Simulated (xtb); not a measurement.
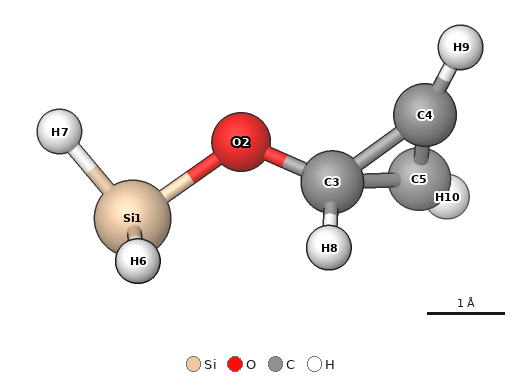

**Figure 1.** The structure (ball-and-stick view, seen at a tilt; atoms are numbered from 1 in the order of the input). Bond lengths as drawn: C–C 1.32 to 1.50 Å, C–H 1.07 to 1.10 Å, C–O 1.34 Å, H–Si 1.50 to 1.52 Å and O–Si 1.73 Å.

**C₃H₅OSi (charge −1): frequency calculation (part 1 of 2)**

The run: frequency calculation of C₃H₅OSi, charge −1. Method and program: GFN2-xTB (xtb 6.7.1 later snapshot).

The geometry was optimised with GFN2-xTB.

Log:
```
* xtb version 6.7.1
   ID    Z sym.   atoms
    1   14 Si     1
    2    8 O      2
    3    6 C      3-5
    4    1 H      6-10

           -------------------------------------------------
          |                Calculation Setup                |
           -------------------------------------------------

          program call               : xtb geom.xyz --gfn2 --input xtb.inp --hess
          coordinate file            : geom.xyz
          omp threads                :                     1

           -------------------------------------------------
          |                 G F N 2 - x T B                 |
           -------------------------------------------------

      * Hamiltonian:
        H0-scaling (s, p, d)           1.850000    2.230000    2.230000
        zeta-weighting                 0.500000
      * Dispersion:
        s8                             2.700000
        a1                             0.520000
        a2                             5.000000
        s9                             5.000000
      * Repulsion:
        kExp                           1.500000    1.000000
        rExp                           1.000000
      * Coulomb:
        alpha                          2.000000
        third order                    shell-resolved
        anisotropic                    true
        a3                             3.000000
        a5                             4.000000
        cn-shift                       1.200000
        cn-exp                         4.000000
        max-rad                        5.000000

          ...................................................
          :                      SETUP                      :
          :.................................................:
          :  # basis functions                  31          :
          :  # atomic orbitals                  30          :
          :  # shells                           16          :
          :  # electrons                        28          :
          :  max. iterations                   250          :
          :  Hamiltonian                  GFN2-xTB          :
          :  restarted?                      false          :
          :  GBSA solvation                  false          :
          :  PC potential                    false          :
          :  electronic temp.          300.0000000     K    :
          :  accuracy                    1.0000000          :
          :  -> integral cutoff          0.2500000E+02      :
          :  -> integral neglect         0.1000000E-07      :
          :  -> SCF convergence          0.1000000E-05 Eh   :
          :  -> wf. convergence          0.1000000E-03 e    :
          :  Broyden damping             0.4000000          :
          :  net charge                         -1          :
          :  unpaired electrons                  0          :
          ...................................................

 iter      E             dE          RMSdq      gap      omega  full diag
   1    -14.9176359 -0.149176E+02  0.104E+01    3.36       0.0  T
   2    -14.9860459 -0.684100E-01  0.690E+00    0.50       1.0  T
   3    -14.9775212  0.852467E-02  0.192E+00    0.27       1.0  T
   4    -14.9704039  0.711732E-02  0.242E+00    1.81       1.0  T
   5    -14.9860552 -0.156514E-01  0.122E+00    0.78       1.0  T
   6    -14.9889062 -0.285098E-02  0.619E-01    0.49       1.0  T
   7    -14.9894387 -0.532462E-03  0.314E-01    0.47       1.0  T
   8    -14.9895016 -0.629255E-04  0.286E-01    0.39       1.0  T
   9    -14.9898273 -0.325690E-03  0.439E-02    0.44       1.0  T
  10    -14.9898328 -0.553793E-05  0.280E-02    0.44       1.1  T
  11    -14.9898318  0.105184E-05  0.200E-02    0.43       1.6  T
  12    -14.9898286  0.313404E-05  0.314E-02    0.44       1.0  T
  13    -14.9898331 -0.441185E-05  0.767E-03    0.43       4.1  T
  14    -14.9898332 -0.178431E-06  0.381E-03    0.43       8.3  T
  15    -14.9898333 -0.663026E-07  0.676E-04    0.43      46.7  T
  16    -14.9898333 -0.210855E-08  0.194E-05    0.43    1633.9  T

   *** convergence criteria satisfied after 16 iterations ***

         #    Occupation            Energy/Eh            Energy/eV
      -------------------------------------------------------------
         1        2.0000           -0.4981174             -13.5545
       ...           ...                  ...                  ...
         8        2.0000           -0.3005498              -8.1784
         9        2.0000           -0.2882413              -7.8434
        10        2.0000           -0.2321730              -6.3177
        11        2.0000           -0.2165891              -5.8937
        12        2.0000           -0.1959906              -5.3332
        13        2.0000           -0.1862177              -5.0672
        14        1.9996           -0.0712633              -1.9392 (HOMO)
        15        0.0004           -0.0552882              -1.5045 (LUMO)
        16                          0.0652032               1.7743
        17                          0.0744812               2.0267
        18                          0.1405379               3.8242
        19                          0.1670234               4.5449
       ...                                ...                  ...
        30                          0.9532167              25.9383
      -------------------------------------------------------------
                  HL-Gap            0.0159751 Eh            0.4347 eV
             Fermi-level           -0.0632757 Eh           -1.7218 eV

 SCC (total)                   0 d,  0 h,  0 min,  0.006 sec
 SCC setup                      ...        0 min,  0.000 sec (  1.238%)
 Dispersion                     ...        0 min,  0.000 sec (  0.721%)
 classical contributions        ...        0 min,  0.000 sec (  0.139%)
 integral evaluation            ...        0 min,  0.001 sec ( 11.834%)
 iterations                     ...        0 min,  0.003 sec ( 62.902%)
 molecular gradient             ...        0 min,  0.001 sec ( 21.957%)
 printout                       ...        0 min,  0.000 sec (  0.984%)

         :::::::::::::::::::::::::::::::::::::::::::::::::::::
         ::                     SUMMARY                     ::
         :::::::::::::::::::::::::::::::::::::::::::::::::::::
         :: total energy             -14.818308085083 Eh    ::
         :: gradient norm              0.000074209787 Eh/a0 ::
         :: HOMO-LUMO gap              0.434704712552 eV    ::
         ::.................................................::
         :: SCC energy               -14.989830461096 Eh    ::
         :: -> isotropic ES            0.147371149857 Eh    ::
         :: -> anisotropic ES         -0.011228121113 Eh    ::
         :: -> anisotropic XC         -0.005878780575 Eh    ::
         :: -> dispersion             -0.008142597360 Eh    ::
         :: repulsion energy           0.171522376013 Eh    ::
         :: add. restraining           0.000000000000 Eh    ::
         :: total charge              -1.000000000000 e     ::
         :::::::::::::::::::::::::::::::::::::::::::::::::::::

           -------------------------------------------------
          |                Numerical Hessian                |
           -------------------------------------------------
step length          :   0.00500
SCC accuracy         :   1.00000
Hessian scale factor :   1.00000
frozen atoms in %    :   0.00000    0
RMS gradient         :   0.00008
estimated CPU  time      0.00 min

writing file <hessian>, containing the non-mass-weighted Hessian matrix in atomic units (Eₕ/Bohr²).

 projected vibrational frequencies (cm⁻¹)
eigval :       -0.00    -0.00    -0.00     0.00     0.00     0.00
eigval :       63.26   106.00   185.46   338.19   446.71   573.00
eigval :      622.94   635.09   690.62   732.01   772.01   882.84
eigval :      903.67   982.22  1057.83  1072.01  1288.41  1372.87
eigval :     1638.26  1678.20  1850.19  2794.21  3096.65  3116.30
           -------------------------------------------------
          |                Property Printout                |
           -------------------------------------------------

    * Orbital Energies and Occupations

         #    Occupation            Energy/Eh            Energy/eV
      -------------------------------------------------------------
         1        2.0000           -0.4981174             -13.5545
         2        2.0000           -0.4782277             -13.0132
         3        2.0000           -0.4207791             -11.4500
         4        2.0000           -0.3982165             -10.8360
         5        2.0000           -0.3932694             -10.7014
         6        2.0000           -0.3553524              -9.6696
         7        2.0000           -0.3184741              -8.6661
         8        2.0000           -0.3005497              -8.1784
         9        2.0000           -0.2882409              -7.8434
        10        2.0000           -0.2321726              -6.3177
        11        2.0000           -0.2165891              -5.8937
        12        2.0000           -0.1959904              -5.3332
        13        2.0000           -0.1862180              -5.0673
        14        1.9996           -0.0712636              -1.9392 (HOMO)
        15        0.0004           -0.0552877              -1.5045 (LUMO)
        16                          0.0652028               1.7743
        17                          0.0744808               2.0267
        18                          0.1405383               3.8242
        19                          0.1670230               4.5449
        20                          0.2102188               5.7203
        21                          0.2477889               6.7427
        22                          0.2729060               7.4261
        23                          0.2838128               7.7229
        24                          0.4032028              10.9717
        25                          0.4208434              11.4517
       ...                                ...                  ...
        30                          0.9532172              25.9384
      -------------------------------------------------------------
                  HL-Gap            0.0159759 Eh            0.4347 eV
             Fermi-level           -0.0632756 Eh           -1.7218 eV

     #   Z          covCN         q      C6AA      α(0)
     1  14          2.665     0.162   190.830    30.337
     2   8          1.619    -0.508    23.091     6.486
     3   6          3.827     0.170    17.861     6.014
     4   6          2.885    -0.094    30.360     9.033
     5   6          2.884    -0.100    30.514     9.056
     6   1          0.898    -0.283    19.832     6.968
     7   1          0.908    -0.258    16.460     6.347
     8   1          0.923    -0.071     4.642     3.369
     9   1          0.927    -0.010     3.243     2.816
    10   1          0.927    -0.007     3.184     2.790

 Mol. C6AA /au·bohr⁶  :       2260.139965
 Mol. C8AA /au·bohr⁸  :      70867.792051
 Mol. α(0) /au        :         83.216612

Wiberg/Mayer (AO) data.
largest (>0.10) Wiberg bond orders for each atom

 ---------------------------------------------------------------------------
     #   Z sym  total        # sym  WBO       # sym  WBO       # sym  WBO
```

Cost: the xtb run behind this (10 atoms in its input) took 0.2 s on one thread of Arm Neoverse V1. Command: `xtb geom.xyz --gfn2 --input xtb.inp --hess > xtb.out 2> xtb.err`. The host was shared with other jobs, which can slow a run.
